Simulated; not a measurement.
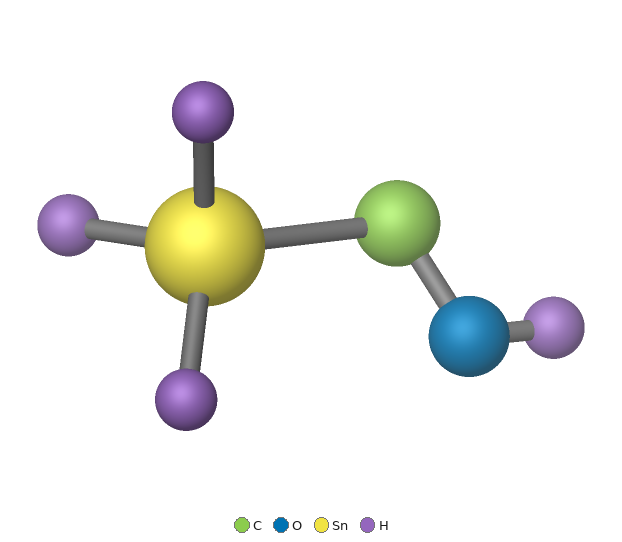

Rendered structure (ball-and-stick style).

The geometry was computed by an optimisation with PBE0-D4/def2-TZVP. No frequency run is at hand to confirm it as a minimum.

What does the picture show?

Formula CH₄OSn. The point group is Cs. Coordination: 1 C bent; 1 O bent; 1 Sn tetrahedral.

More results for the same structure follow; atom numbers are the same in all pictures, views and colours differ.

Geometry

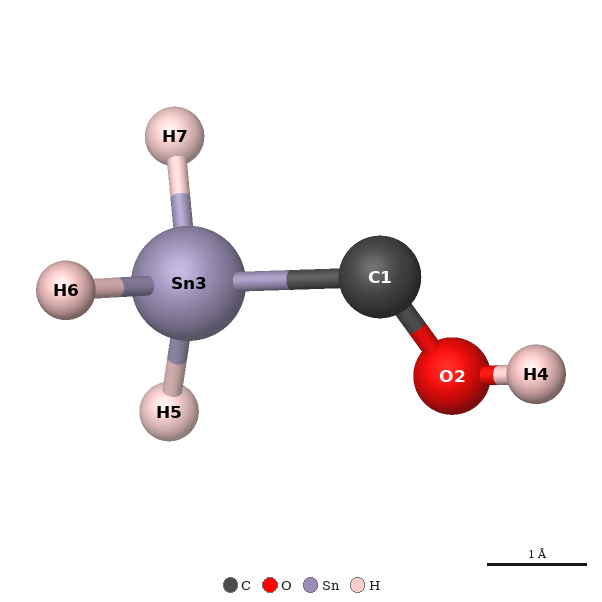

Numbered structure. No frequency run is at hand to confirm it as a minimum.

Give the bond lengths.

```csv
bond,length (Å)
C1–O2,1.299
C1–Sn3,2.227
O2–H4,0.973
Sn3–H5,1.717
Sn3–H6,1.710
Sn3–H7,1.710
```

Dipole moment

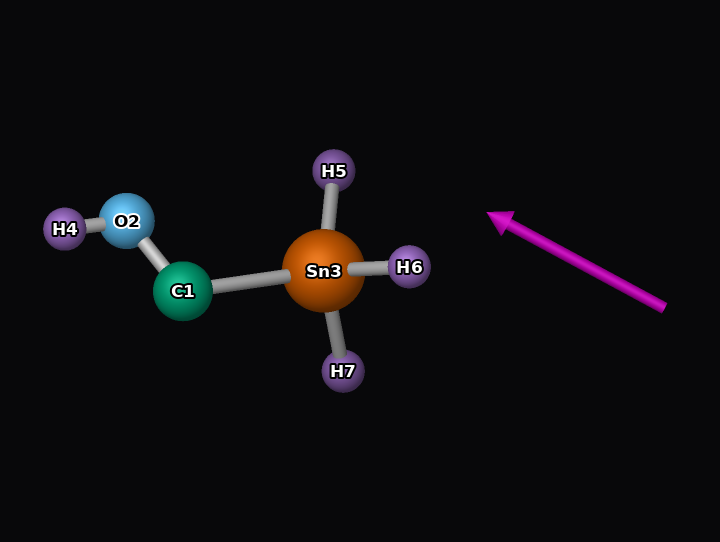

The arrow beside the molecule shows the direction of the dipole moment, from the negative to the positive end (its length means nothing). No frequency run is at hand to confirm it as a minimum. Level of theory: RKS PBE0-D4/def2-TZVP, core potentials on Sn.

Estimate the dipole moment.

2.19 D; it points from the side of H6, H7 to the side of H4 (the outermost atoms at the two ends).

Electronic properties

No frequency run is at hand to confirm it as a minimum. Method: RHF-CCSD(T), frozen core/def2-TZVPP, core potentials on Sn.

What is the T1 diagnostic?

0.017.

Charges

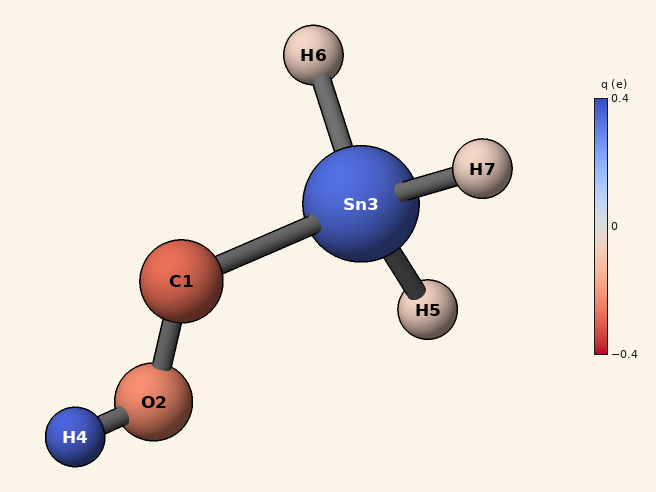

Atoms are coloured by their Mulliken charges. No frequency run is at hand to confirm it as a minimum. Level of theory: RKS PBE0-D4/def2-TZVP, core potentials on Sn.

Which atom carries the highest charge (most positive or least negative)?

H4 (0.36 e).

And the lowest?

C1 (−0.28 e).

Give the Mulliken charges atom by atom.

| atom | value (e) |
| --- | --- |
| C1 | −0.28 |
| O2 | −0.23 |
| Sn3 | 0.34 |
| H4 | 0.36 |
| H5 | −0.07 |
| H6 | −0.06 |
| H7 | −0.06 |

Mulliken values depend strongly on the basis set and can even reverse the polarity of a bond.

Wall time of the runs with 7 atoms in the input: PBE0-D4/def2-TZVP, 15 s; CCSD(T)/def2-TZVPP, 41 s. They ran on 2 threads of Arm Neoverse V2. Launch command: `dft run in.yaml --threads 2 --pin off --events-out ev --progress --plain --max-ram 4352MiB`. The times give a sense of scale, and aren't a controlled comparison. The hosts were shared, so the times are rough. The program was a development build.
